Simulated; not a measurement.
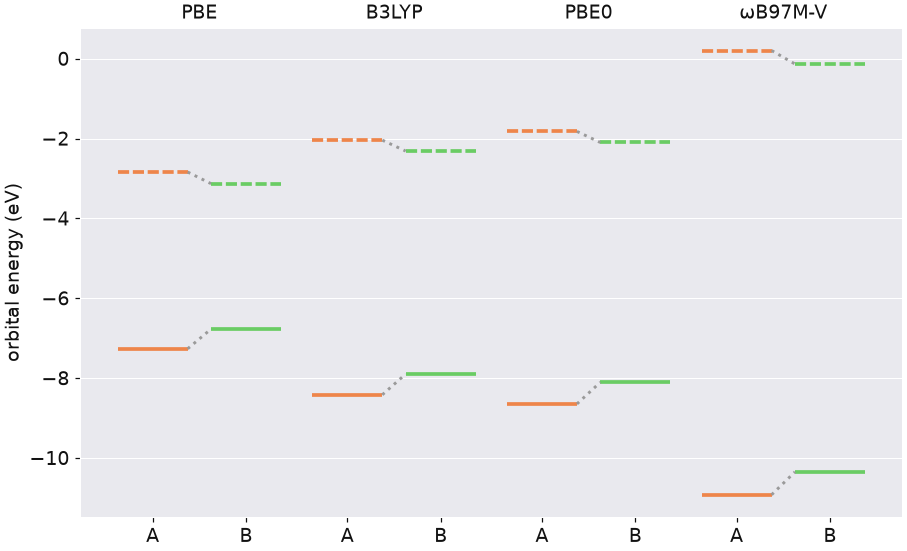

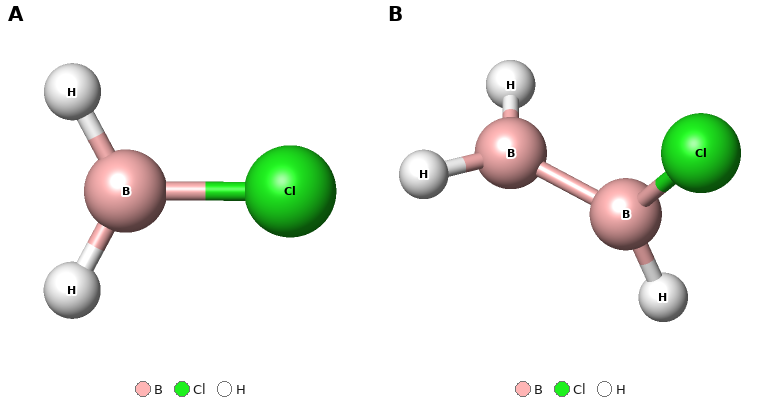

One change: A, BH₂Cl (SMILES BCl), becomes B, B₂H₃Cl (SMILES BBCl). H on B is replaced by BH₂. HOMO (solid) and LUMO (dashed) computed in def2-TZVPP at PBE0-D4/def2-TZVP geometries, both minima by their frequencies, gas phase. Empty levels above zero depend strongly on the basis.

Q: What does the change do to HOMO and LUMO?

A: PBE: the HOMO rises by 0.49 eV, the LUMO falls by 0.29 eV, and the separation goes from 4.43 to 3.64 eV. B3LYP: the HOMO rises by 0.52 eV, the LUMO falls by 0.27 eV, and the separation goes from 6.38 to 5.58 eV. PBE0: the HOMO rises by 0.54 eV, the LUMO falls by 0.28 eV, and the separation goes from 6.83 to 6.01 eV. ωB97M-V: the HOMO rises by 0.57 eV, the LUMO falls by 0.34 eV, and the separation goes from 11.13 to 10.22 eV.

Q: Do the functionals agree on the effect?

A: They agree on the direction for both levels; the HOMO shift lies between 0.49 and 0.57 eV and the LUMO shift between −0.34 and −0.27 eV, while the separations themselves differ by up to 6.7 eV between functionals.
